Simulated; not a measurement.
# NbTe2 monolayer (2H): phonon inputs changed

Wanted: the effect of changed and faulty phonon settings on NbTe2 monolayer (2H).

Calculated with an electronic-structure code; DFT PBEsol, scalar-relativistic, plane waves, PAW; PAW set soft_1.

## 1. Set-up

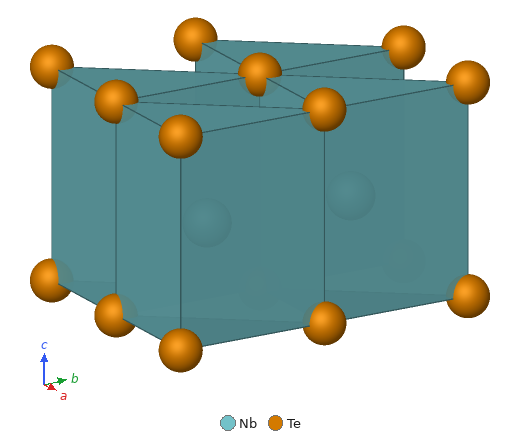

The starting structure, seen slightly off an axis (niobium teal, tellurium orange). 2×2×1 cells are drawn. Some periodic images of atoms are drawn too.

The cell holds 3 atoms: 1 Nb and 2 Te. Its edges and angles: a = 3.619 Å, b = 3.619 Å, c = 31.000 Å, α = 90.0°, β = 90.0°, γ = 120.0°. It derives from NbTe2. Vacuum lies along c.

Structure file:

```cif
data_structure
_symmetry_space_group_name_H-M 'P 1'
_symmetry_Int_Tables_number 1
_cell_length_a 3.6190
_cell_length_b 3.6190
_cell_length_c 31.0000
_cell_angle_alpha 90.000
_cell_angle_beta 90.000
_cell_angle_gamma 120.000
_cell_volume 351.62
loop_
_atom_site_label
_atom_site_type_symbol
_atom_site_fract_x
_atom_site_fract_y
_atom_site_fract_z
_atom_site_occupancy
Nb1 Nb 0.33333 0.66667 0.32258 1
Te2 Te 0.66667 0.33333 0.38202 1
Te3 Te 0.66667 0.33333 0.26314 1
```

## 2. Zone-centre response

The cell comes from relaxations at this level that are not shown. The zone centre comes first: it holds the modes that light can see, as far as symmetry allows. No field response is asked, since the mesh shows no gap.

input.yaml

```yaml
crystal:
  lattice:
    - [3.61901281, 0.0, 0.0]
    - [-1.809506405, 3.1341570301, 0.0]
    - [0.0, 0.0, 31.0]
  atoms:
    - { symbol: Nb, position: [0.3333333333, 0.6666666667, 0.3225806452] }
    - { symbol: Te, position: [0.6666666667, 0.3333333333, 0.382017359] }
    - { symbol: Te, position: [0.6666666667, 0.3333333333, 0.2631439313] }
  periodic: [true, true, false]
kpoints:
  mp_grid: { grid: [18, 18, 1] }
hamiltonian:
  xc: pbesol
  pseudopotentials: { kind: paw, paw: { folder: soft_1 }, xc_functional: pbe }
scf:
  occupations: { method: methfessel_paxton, width: 0.2 }
output:
  eigenvalues: true
phonons:
  method: dfpt
```

Run with:

```sh
> dft run input.yaml --threads 8 --pin off --max-ram 16384MiB --backend cpu --events-out ev --progress --plain --runs-dir out
```

Numbers of over 12 decimals in the logs are rounded to 6 here.

Output:

```text
Warning: crystal.symmetry: narrowed to the stabiliser of the run's FFT grids — unitary ops 12 → 6. A phonons.method: dfpt run fills in the rows of the dynamical matrix that it does not solve by its symmetry operations, which is exact only for operations that map its FFT grids onto themselves: filled in by any other, the frequencies could depend on the order in which like atoms are typed, or, by more than the grids' own error, on where the crystal sits among the grids' points. Excluded: 6 operations. The run can therefore solve more perturbations, solve them on more k-points, or both, and cost more. [rest of the remark cut]
Engine: dft, aarch64-unknown-linux-gnu
Pseudopotentials: kind: paw
Pseudopotential: Nb, paw, valence charge 13, recommended cutoff 420 eV (normal), soft_1/Nb.paw
Pseudopotential: Te, paw, valence charge 16, recommended cutoff 420 eV (normal), soft_1/Te.paw
Functional definition: PBEsol
  exchange = pbesol_x
  correlation = pbesol_c
Crystal: 3 atoms, lattice volume = 351.619 Å³
Basis set: ecut = 420 eV, 6763 PW (Γ), exchange–correlation on 50×50×432 points (8 copies of the dense FFT grid, shifted against one another)
Bands: 27, of which v1, the nominal top of the filled ones, is band 23 counted from 1 (22 counted from 0)
Symmetry: 12 space group operations
k-points: 91 of 324 (irreducible under 2 space group operations, time reversal used)
Non-local potential: Nb, projectors of the file, l = 0: 3, l = 1: 2, l = 2: 2, l = 3: 1
Non-local potential: Te, projectors of the file, l = 0: 2, l = 1: 2, l = 2: 2, l = 3: 1
PAW form: soft (Blöchl's): semilocal exchange-correlation on the pseudo side does not see the compensation charge
PAW frozen core: Nb, regenerated for the run's functional, and the local potential with it (the file was generated under x = pbe(κ = 0.804, μ = 0.219515), c = pbe(β = 0.066725))
PAW frozen core: Te, regenerated for the run's functional, and the local potential with it (the file was generated under x = pbe(κ = 0.804, μ = 0.219515), c = pbe(β = 0.066725))
PAW one-centre angular grid: Nb, 590 points (default); XC on 64 Gauss nodes
PAW one-centre angular grid: Te, 590 points (default); XC on 64 Gauss nodes
Initial density: superposition of atomic densities (neutral atoms: chi_scale 0, normalization atom)
Initial wavefunctions: pseudopotential atomic-orbital guess
Functional: x = pbesol(κ = 0.804, μ = 0.123457), c = pbesol(β = 0.046)
SCF iter   1: F=—  HF=-18300.758256 eV  |F-HF|=—  |Δ(HF+E_count)|=         —  Δρ=2.36e-2  dr2=3.13e0  ethr=3.10e-3  ⟨swp⟩=15.5  Hψ=18632  notcnv=0
preconditioner: auto → LDOS  [metal: Δε(μ)=0.037 eV  Ē_g=7.372 eV  σ=0.200 eV  W_gap=0.16  n_scr=18 (ndim 8)  ℏωp=8.2 eV  f_vac=0.741  D(μ)=3.28/eV (n_scr^D=12)  β→1.0]
SCF iter   2: F=—  HF=-18300.030964 eV  |F-HF|=—  |Δ(HF+E_count)|=   7.27e-1  S|Δr|=    0.00e0  Δρ=1.23e-2  dr2=7.11e-1  ethr=3.10e-3  ⟨swp⟩=4.0  Hψ=6732  notcnv=0
SCF iter   3: F=—  HF=-18299.939164 eV  |F-HF|=—  |Δ(HF+E_count)|=   9.18e-2  S|Δr|=    0.00e0  Δρ=6.40e-3  dr2=1.88e-1  ethr=1.58e-3  ⟨swp⟩=3.1  Hψ=6077  notcnv=0
SCF iter   4: F=—  HF=-18299.899128 eV  |F-HF|=—  |Δ(HF+E_count)|=   4.00e-2  S|Δr|=    0.00e0  Δρ=2.30e-3  dr2=3.06e-2  ethr=4.17e-4  ⟨swp⟩=3.1  Hψ=5446  notcnv=0
SCF iter   5: F=—  HF=-18299.892470 eV  |F-HF|=—  |Δ(HF+E_count)|=   6.66e-3  S|Δr|=    0.00e0  Δρ=3.88e-4  dr2=7.09e-4  ethr=6.79e-5  ⟨swp⟩=3.7  Hψ=5538  notcnv=0
SCF iter   6: F=—  HF=-18299.892355 eV  |F-HF|=—  |Δ(HF+E_count)|=   1.16e-4  S|Δr|=    0.00e0  Δρ=8.37e-5  dr2=3.38e-5  ethr=1.57e-6  ⟨swp⟩=3.8  Hψ=5503  notcnv=0
SCF iter   7: F=—  HF=-18299.892357 eV  |F-HF|=—  |Δ(HF+E_count)|=   2.49e-6  S|Δr|=    0.00e0  Δρ=1.94e-5  dr2=3.56e-6  ethr=7.51e-8  ⟨swp⟩=3.6  Hψ=5451  notcnv=0
SCF iter   8: F=—  HF=-18299.892441 eV  |F-HF|=—  |Δ(HF+E_count)|=   8.35e-5  S|Δr|=    0.00e0  Δρ=5.05e-6  dr2=9.11e-8  ethr=7.90e-9  ⟨swp⟩=3.6  Hψ=5505  notcnv=0
SCF iter   9: F=—  HF=-18299.892441 eV  |F-HF|=—  |Δ(HF+E_count)|=   1.61e-7  S|Δr|=    0.00e0  Δρ=1.09e-6  dr2=3.51e-9  ethr=2.02e-10  ⟨swp⟩=4.0  Hψ=5858  notcnv=0
SCF iter  10: F=—  HF=-18299.892441 eV  |F-HF|=—  |Δ(HF+E_count)|=   1.06e-8  S|Δr|=    0.00e0  Δρ=2.71e-7  dr2=2.69e-10  ethr=7.79e-12  ⟨swp⟩=2.9  Hψ=4875  notcnv=0
SCF iter  11: F=—  HF=-18299.892441 eV  |F-HF|=—  |Δ(HF+E_count)|=   1.26e-9  S|Δr|=    0.00e0  Δρ=8.51e-8  dr2=2.95e-11  ethr=1.00e-12  ⟨swp⟩=3.8  Hψ=5521  notcnv=0
SCF iter  12: F=-18299.892441 eV  HF=-18299.892441 eV  |F-HF|=1.31e-10  |Δ(HF+E_count)|=  2.26e-10  S|Δr|=    0.00e0  Δρ=2.53e-8  dr2=3.99e-12  ethr=1.00e-12  ⟨swp⟩=15.8  Hψ=19784  notcnv=0
SCF 1 converged in 12 iterations: F = -18299.892441 eV  dr2 = 3.99e-12
  greatest PAW one-centre occupation: 0.998 electrons in one spin orbital (limit 2), on the Te atom at site 1 (counted from 0), in its partial waves of l = 2
DFPT response loops at Γ: preconditioner auto → none (partly filled bands, converged f_vac=0.747); β = 0.50; Broyden in place of MSR1
SCF converged after 12 iterations
Stability not checked: this state was not tested for a lower state beside it, because cold or Methfessel-Paxton smearing, or corrected tetrahedra, fill the levels in a way that the test cannot read (fill_not_monotonic; see scf.lower_state_search)
Free energy (F): -18299.892441 eV
Harris-Foulkes:  -18299.892441 eV  (|F-HF|=1.31e-10)
Internal energy: -18299.879899 eV  (E = F + TS)
E sigma→0 (E₀):  -18299.889305 eV
Entropy (-TS):   -0.012542 eV (-4.181 meV/atom)
Fermi energy:    -5.056712 eV
--- Per-component energies (eV) ---
  E_band       = -1316.679590
  E_kinetic    = 718.444115
  E_local      = -98575.147694  (includes V_loc(G=0)·N_el)
  E_nonlocal   = 234.704763
  E_hartree    = 48811.694106
  E_xc         = -407.448325
  E_vxc        = -403.624574  (∫ρ·V_xc dr)
  E_paw        = -12215.514538  (= ΣΔE_a)
  E_vpaw       = -914.444424  (= ΣTr[D̂ρ^β])
  E_aug_tail   = 0.000206  (compensation charges beyond the density's cutoff)
  E_ewald      = 43132.449137
  E_core_change = 0.938332  (= ΣΔE_core)
  E_smearing   = -0.012542  (= −TS)
  E_closure    = -0.000000  (closes the sum)
  Σ components = -18299.892441   (vs F -18299.892441, Δ=0.00e0)
--- Band table (eV; the first three rows and the last of 91) ---
  k-point 0: bands = [... 19 lower, -6.2971, -5.3967, -5.3967, -4.9085, -1.8931, -1.8931, -1.6295, -1.6295]
  k-point 1: bands = [... 19 lower, -6.2640, -5.4652, -5.4098, -4.9124, -2.0428, -1.8747, -1.8345, -1.7078]
  k-point 2: bands = [... 19 lower, -6.1681, -5.6482, -5.4893, -4.9386, -2.3486, -2.3220, -1.9127, -1.6833]
  k-point 90: bands = [... 19 lower, -7.5364, -7.3219, -6.2206, -4.9053, -2.9908, -2.5042, -2.3556, -0.8897]
--- Phonons (Γ-DFPT): 6 representative perturbations + reference, on 91 of 324 k-points (Σ response iterations 29) ---
  ASR residual: 9.696e-5 → 0.000e0 eV/Å²; symmetrization residual: 5.255e-5 eV/Å²
  The last average, over the group as it would stand without the narrowing to the FFT grids, took up to 6.205e-6 eV/Å² of the zone centre's force constants
  ASR residual per site (eV/Å²): 9.70e-5 3.63e-5 4.92e-5
  Γ frequencies (cm⁻¹): 0.00 0.00 0.00 92.67 92.67 155.32 204.12 204.12 254.57
  non-analytic LO–TO correction: not included (Born effective charges unavailable; polar crystals: no LO–TO splitting at Γ)
```

The job ended after 90 s (8 threads of Arm Neoverse V2, shared host; peak memory 2.9 GiB; 11 min of CPU time).

The column dr2 measures how far the density is from self-consistency, as an energy; F and HF (Harris–Foulkes) agree once it is small.

This step gave:

```
gap on the k-mesh                                : 0 eV
sum-rule residual before enforcement             : 9.70e-5 eV/Å²
point group                                      : -6m2
area per atom                                    : 3.781 Å²
highest optical zone-centre mode (no LO-TO term) : 254.6 cm⁻¹
lowest optical zone-centre mode                  : 92.67 cm⁻¹
```

Patterns of degenerate modes are one choice out of their space. Modes at Γ, with each element's share of the kinetic energy:

```
mode  frequency (cm⁻¹)  symmetry  Nb %  Te %
   1               0.0  acoustic    27    73
   2               0.0  acoustic    27    73
   3               0.0  acoustic    27    73
   4              92.7       E''     0   100
   5              92.7       E''     0   100
   6             155.3       A1'     0   100
   7             204.1        E'    73    27
   8             204.1        E'    73    27
   9             254.6      A2''    73    27
```

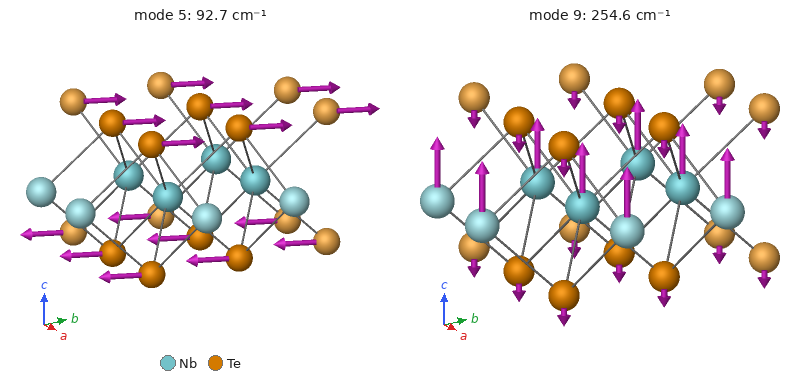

Displacement patterns of modes 5 and 9 at Γ; arrows are exaggerated. 2×2×1 cells are drawn. Some periodic images of atoms are drawn too.

Before it was imposed, the acoustic sum rule was missed by 9.7e-5 eV/Å². Small misses are needed for a sound result but don't prove that mesh and cutoff are converged. The lowest optical mode is real, 92.7 cm⁻¹.

## 3. Response at finite wavevector

Stability and thermal properties need the whole zone. Linear response on a 4×4×1 q mesh gives force constants as far as a supercell of that size would.

Changes to input.yaml since step 2:

```diff
@@ -11,3 +11,3 @@
 kpoints:
-  mp_grid: { grid: [18, 18, 1] }
+  mp_grid: { grid: [20, 20, 1] }
 hamiltonian:
@@ -21 +21,10 @@
   method: dfpt
+  qmesh: [4, 4, 1]
+  temperatures: { t_max: 1000, t_step: 50 }
+  qpath:
+    path:
+      - [0.0, 0.0, 0.0]
+      - [0.5, 0.0, 0.0]
+      - [0.33333333, 0.33333333, 0.0]
+      - [0.0, 0.0, 0.0]
+    npoints: 10
```

Output:

```text
[...]
Crystal: 3 atoms, lattice volume = 351.619 Å³
Basis set: ecut = 420 eV, 6763 PW (Γ), exchange–correlation on 50×50×432 points (8 copies of the dense FFT grid, shifted against one another)
Bands: 27, of which v1, the nominal top of the filled ones, is band 23 counted from 1 (22 counted from 0)
Symmetry: 12 space group operations
k-points: 44 of 400 (irreducible under 6 space group operations, time reversal used)
[...]
SCF iter   1: F=—  HF=-18300.758742 eV  |F-HF|=—  |Δ(HF+E_count)|=         —  Δρ=2.36e-2  dr2=3.13e0  ethr=3.10e-3  ⟨swp⟩=14.8  Hψ=8874  notcnv=0
[...]
SCF iter  12: F=-18299.892428 eV  HF=-18299.892428 eV  |F-HF|=1.46e-10  |Δ(HF+E_count)|=  3.78e-10  S|Δr|=    0.00e0  Δρ=2.24e-8  dr2=2.95e-12  ethr=1.00e-12  ⟨swp⟩=16.4  Hψ=9865  notcnv=0
SCF 1 converged in 12 iterations: F = -18299.892428 eV  dr2 = 2.95e-12
[...]
phonons: the bands overlap, so this run is a metal and interpolates without the dipole-dipole term. If the crystal is really an insulator or semiconductor, its LO-TO splitting is missing
NSCF: frozen V_eff on 44 k-points
[...]
DFPT response loops at q = (0, 0, 0) (fractional): preconditioner auto → none (partly filled bands, converged f_vac=0.747); β = 0.50; Broyden in place of MSR1
[...]
SCF converged after 12 iterations
[...]
Free energy (F): -18299.892428 eV
[...]
Internal energy: -18299.879922 eV  (E = F + TS)
E sigma→0 (E₀):  -18299.889301 eV
Entropy (-TS):   -0.012506 eV (-4.169 meV/atom)
Fermi energy:    -5.056781 eV
[...]
--- Band table (eV; the first three rows and the last of 44) ---
  k-point 0: bands = [... 19 lower, -6.2971, -5.3967, -5.3967, -4.9085, -1.8931, -1.8931, -1.6295, -1.6295]
  k-point 1: bands = [... 19 lower, -6.2702, -5.4525, -5.4066, -4.9115, -2.0171, -1.8453, -1.8336, -1.6934]
  k-point 2: bands = [... 19 lower, -6.1919, -5.6047, -5.4647, -4.9300, -2.2699, -2.2512, -1.8646, -1.7185]
  k-point 43: bands = [... 19 lower, -7.7339, -7.6590, -6.4770, -4.5694, -3.2321, -2.5269, -1.9160, -0.5329]
--- Phonons (Γ-DFPT): 6 representative perturbations + reference (Σ response iterations 29) ---
  ASR residual: 1.218e-4 → 0.000e0 eV/Å²; symmetrization residual: 9.839e-6 eV/Å²
[...]
ASR residual per site (eV/Å²): 1.22e-4 3.63e-5 3.93e-5
  Γ frequencies (cm⁻¹): 0.00 0.00 0.00 92.67 92.67 155.31 204.11 204.11 254.56
--- Phonons (arbitrary-q DFPT): 4 irreducible q on the 4×4×1 mesh ---
  q = [0.0000, 0.0000, 0.0000] (star 1, of the zone-centre solve; hermiticity 1.21e-6, symmetrization 7.34e-12, taken by the last average 8.00e-7): -0.00 -0.00 0.00 92.67 92.67 155.31 204.11 204.11 254.56
  q = [0.0000, 0.2500, 0.0000] (star 6, 9 solved perturbations on 210 of 400 k-point pairs; hermiticity 9.08e-6, symmetrization 1.77e-9, taken by the last average 1.40e-6): -83.65 31.20 39.66 106.77 121.96 129.80 149.72 178.86 231.92
[...]
q = [0.2500, 0.2500, 0.0000] (star 6, 6 solved perturbations in 1830 linear systems a pass and spin channel, the states on 400 of 400 k-point pairs; hermiticity 8.31e-6, symmetrization 1.92e-9, taken by the last average 1.40e-6): -40.05 67.86 72.43 127.08 127.49 135.93 141.39 194.23 211.45
  sum rule: each row above includes the acoustic sum rule's correction from the zone centre's row sums; it moved no ω² by more than (0.60 cm⁻¹)²
  mesh force constants: q→R imaginary residual 2.83e-18; ASR residual 1.218e-4 → 0.000e0 eV/Å²; symmetrization residual 7.994e-15 eV/Å²
  interpolated dispersion: 31 rows × 9 modes
  density of states and harmonic sums: on the 20×20×1 q-mesh, interpolated from the force constants of a 4×4×1 supercell (no non-analytic term)
  largest difference from the sums on the solved wave vectors: F 1.02e-1 eV, S 1.26e-4 and C_V 2.49e-5 eV/K
  zero-point energy: 0.064591 eV/cell   skipped modes (ω ≤ 0): 39, of them read as no rigid motion or as one in doubt: 36 (8.325e-1 modes/cell left out, lowest -86.94 cm⁻¹)   left out of the sums: 9.33e-2 of the cell's modes: C_V's classical limit lies that fraction below 3 k_B per atom; for a crystal, a wire or a layer, F and S can be off by more, and a phonons.interpolated_qmesh denser along its periods is the remedy for the sampling
```

Wall time 12 min (8 threads); peak memory 7.3 GiB.

This step gave:

```
sum-rule residual before enforcement                               : 1.22e-4 eV/Å²
lowest frequency on the path                                       : -86.94 cm⁻¹
highest frequency                                                  : 254.6 cm⁻¹
lowest mode on the q mesh (acoustic ones at the zone centre apart) : -83.65 cm⁻¹
```

Frequencies (cm⁻¹) solved at each irreducible wavevector; negative means imaginary. Frequencies by wavevector, by row:

```
q in reciprocal lattice units  star  mode 1  mode 2  mode 3  mode 4  mode 5  mode 6  mode 7  mode 8  mode 9
                        0 0 0     1       0       0       0    92.7    92.7   155.3   204.1   204.1   254.6
                     0 0.25 0     6   -83.7    31.2    39.7   106.8     122   129.8   149.7   178.9   231.9
                     0 -0.5 0     3   -18.8    69.6    78.7   112.5   132.5   137.6   147.9   188.4   208.1
                  0.25 0.25 0     6     -40    67.9    72.4   127.1   127.5   135.9   141.4   194.2   211.4
```

Symmetry leaves 4 wavevectors to solve. The lowest mode among them, the acoustic zeros apart, lies at q = (0, 0.25, 0) and is imaginary, 83.7i cm⁻¹, so the energy falls along it. Between them the interpolated path dips to 87i cm⁻¹.

## 4. Test: the unrelaxed cell

The change under test: the unrelaxed cell. Away from rest the second derivatives are not those of a minimum. Against the base run the input also has a 2×2×1 q mesh, a 18×18×1 k mesh and a cap on SCF iterations.

The program solves this slab on a cell height of its own, 31.0 Å, in place of the one typed.

input.yaml

```yaml
crystal:
  lattice:
    - [3.67, 0.0, 0.0]
    - [-1.835, 3.17831, 0.0]
    - [0.0, 0.0, 20.0]
  atoms:
    - { symbol: Nb, position: [0.333333, 0.666667, 0.5] }
    - { symbol: Te, position: [0.666667, 0.333333, 0.59] }
    - { symbol: Te, position: [0.666667, 0.333333, 0.41] }
  periodic: [true, true, false]
kpoints:
  mp_grid: { grid: [18, 18, 1] }
hamiltonian:
  xc: pbesol
  pseudopotentials: { kind: paw, paw: { folder: soft_1 }, xc_functional: pbe }
scf:
  occupations: { method: methfessel_paxton, width: 0.2 }
  max_iter: 90
output:
  eigenvalues: true
phonons:
  method: dfpt
  qmesh: [2, 2, 1]
  temperatures: { t_max: 1000, t_step: 50 }
  qpath:
    path:
      - [0.0, 0.0, 0.0]
      - [0.5, 0.0, 0.0]
      - [0.33333333, 0.33333333, 0.0]
      - [0.0, 0.0, 0.0]
    npoints: 10
```

Output:

```text
Warning: crystal.periodic: the lattice vector that does not repeat stood 0.000° off the slab's normal, 20.000 Å along it as the deck builds it. The run solves the slab on a vector along the normal, 31.000 Å long, with every atom where it was (on the deck's vector they left 16.40 Å outside them, and the widest stretch free of ions among them is 1.80 Å). A fractional position that the run reports is one of the run's ce [...]
Warning: the atoms were moved onto the symmetric positions of the space group found under crystal.symmetry.tolerance 1.0e-5 (fractional; no operation is sought that the atoms, as they stand in a round, miss by more than twice it, and no atom is moved by as much as it), and the run uses the moved positions. Before a round's move an operation carried an atom to 4.89e-6 Å from where it should land, the largest such dist [...]
[...]
crystal.periodic: the lattice vector that does not repeat stood 0.000° off the slab's normal, 20.000 Å along it as the deck builds it. The run solves the slab on a vector along the normal, 31.000 Å long, with every atom where it was (on the deck's vector they left 16.40 Å outside them, and the widest stretch free of ions among them is 1.80 Å). A fractional position that the run reports is one of the run's cell, which [...]
[...]
Crystal: 3 atoms, lattice volume = 361.596 Å³
Basis set: ecut = 420 eV, 7039 PW (Γ), exchange–correlation on 50×50×432 points (8 copies of the dense FFT grid, shifted against one another)
Bands: 27, of which v1, the nominal top of the filled ones, is band 23 counted from 1 (22 counted from 0)
Symmetry: 12 space group operations
k-points: 37 of 324 (irreducible under 6 space group operations, time reversal used)
[...]
SCF iter   1: F=—  HF=-18300.762202 eV  |F-HF|=—  |Δ(HF+E_count)|=         —  Δρ=2.38e-2  dr2=3.30e0  ethr=3.10e-3  ⟨swp⟩=14.4  Hψ=7312  notcnv=0
[...]
SCF iter  12: F=-18299.876808 eV  HF=-18299.876808 eV  |F-HF|=4.37e-11  |Δ(HF+E_count)|=  7.57e-10  S|Δr|=    0.00e0  Δρ=1.83e-8  dr2=1.59e-12  ethr=1.00e-12  ⟨swp⟩=15.4  Hψ=7808  notcnv=0
SCF 1 converged in 12 iterations: F = -18299.876808 eV  dr2 = 1.59e-12
[...]
SCF converged after 12 iterations
[...]
Free energy (F): -18299.876808 eV
[...]
Internal energy: -18299.868532 eV  (E = F + TS)
E sigma→0 (E₀):  -18299.874739 eV
Entropy (-TS):   -0.008275 eV (-2.758 meV/atom)
Fermi energy:    -5.130744 eV
[...]
--- Band table (eV; the first three rows and the last of 37) ---
  k-point 0: bands = [... 19 lower, -6.4046, -5.6245, -5.6245, -4.8134, -2.0576, -2.0576, -1.7417, -1.7417]
  k-point 1: bands = [... 19 lower, -6.4934, -5.6897, -5.5994, -4.8249, -2.1958, -1.9968, -1.9645, -1.8175]
  k-point 2: bands = [... 19 lower, -6.4077, -5.8642, -5.5965, -4.8731, -2.4531, -2.3932, -2.0170, -1.8381]
  k-point 36: bands = [... 19 lower, -7.8294, -7.6160, -6.4223, -4.6254, -3.5293, -2.4630, -1.9984, -0.6684]
[...]
ASR residual: 1.714e-4 → 0.000e0 eV/Å²; symmetrization residual: 4.569e-5 eV/Å²
[...]
ASR residual per site (eV/Å²): 1.71e-4 6.63e-5 9.25e-5
  Γ frequencies (cm⁻¹): 0.00 0.00 0.00 95.43 95.43 163.25 212.70 212.70 244.27
--- Phonons (arbitrary-q DFPT): 2 irreducible q on the 2×2×1 mesh ---
[...]
interpolated dispersion: 31 rows × 9 modes
[...]
```

The job ended after 3 min (8 threads; peak memory 2.7 GiB; 23 min of CPU time).

The run finished. A setting was moved off its sound value on purpose, so it serves as a test and not as the result.

The fault put into the input: phonons at the unrelaxed input cell.

(Continued in part 2 of 2.)

[Logs are printed without paths, hosts, clocks, repeated set-up lines and the standing remarks that a program may print on its own settings, such as how far it seeks lower states.]

[Hosts, paths, dates, database ids (printed as entryN), source tags and the programs' standing remarks are cut or masked in the printed files.]
